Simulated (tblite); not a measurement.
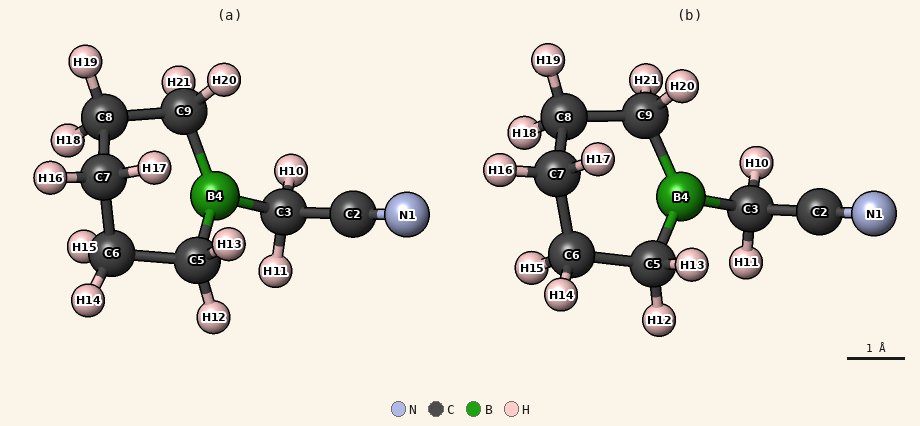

The structure of C₇H₁₂BN before (left) and after (right) a relaxation, at one scale.

A ball-and-stick model, seen at a tilt.

Level of theory: GFN2-xTB geometry optimisation, gas phase in tblite 0.8.0. 

Describe what moved and what it gained.

H15 moves most after the best rigid fit: 0.57 Å. By element the largest moves are H 0.57 Å, C 0.19 Å, N 0.16 Å, B 0.11 Å. Among the contacts that change: C2–C3 1.476 → 1.437 Å, C8–H18 1.128 → 1.093 Å, B4–C9 1.605 → 1.572 Å, C3–B4 1.571 → 1.599 Å. Among the angles between lasting bonds that change: B4–C5–C6 103.5° → 114.1°, C5–C6–C7 103.5° → 111.4°, H12–C5–H13 111.9° → 105.1°. Groups turn about C5–C6 by about 25°, C6–C7 by about 25°. Over 63 geometry steps the energy falls by 18.2 kcal/mol. Cost: 1.6 s on 1 thread of Intel(R) Xeon(R) Processor @ 2.50GHz (shared host).
